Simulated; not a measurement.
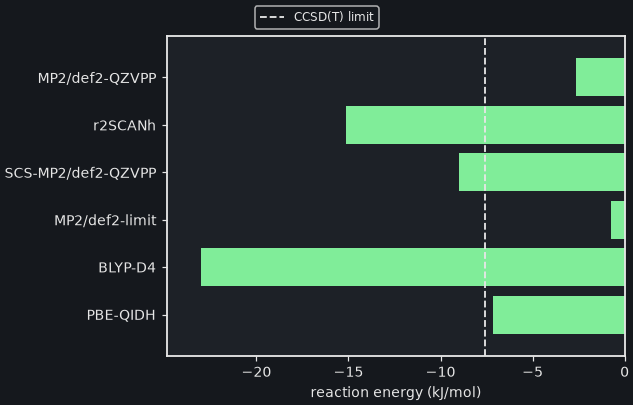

Electronic reaction energy of HfN₂H₄Cl₂ ([NH2][Hf]([NH2])([Cl])[Cl]) + HF (F) → HfN₂H₄ClF ([NH2][Hf]([NH2])([F])[Cl]) + HCl (Cl) (SMILES in brackets) at several levels (functionals in def2-TZVPP unless a basis is named), isolated molecules at PBE0-D4 triple-zeta geometries, minima by their frequencies, no zero-point or thermal terms. The line is frozen-core CCSD(T) at the basis limit (MP2 extrapolated from triple and quadruple zeta, plus CCSD(T) less MP2 in a smaller set). PBE-QIDH holds a correlation term that converges slowly with the basis, so part of the distance to the limit is basis error. No dispersion term is added to r2SCANh and PBE-QIDH. The distance of MP2/def2-QZVPP and SCS-MP2/def2-QZVPP to the limit includes basis error. Core potentials past Kr.

Q: What range do the values span, the line included?

A: From −23.0 kJ/mol (BLYP-D4) to −0.8 kJ/mol (MP2/def2-limit).

Q: What do zero-point energy and temperature add?

A: Zero-point change −4.9 kJ/mol; at 298.15 K and 1 bar the CCSD(T) limit plus thermal terms gives an enthalpy of reaction of −13.4 and a free energy of −13.7 kJ/mol (harmonic PBE0-D4 modes, ideal gas).

Caveats: outer-core shells are correlated without core-valence functions, which makes the correlated values less sure; spin-orbit coupling is left out, and with Hf it can shift these values.
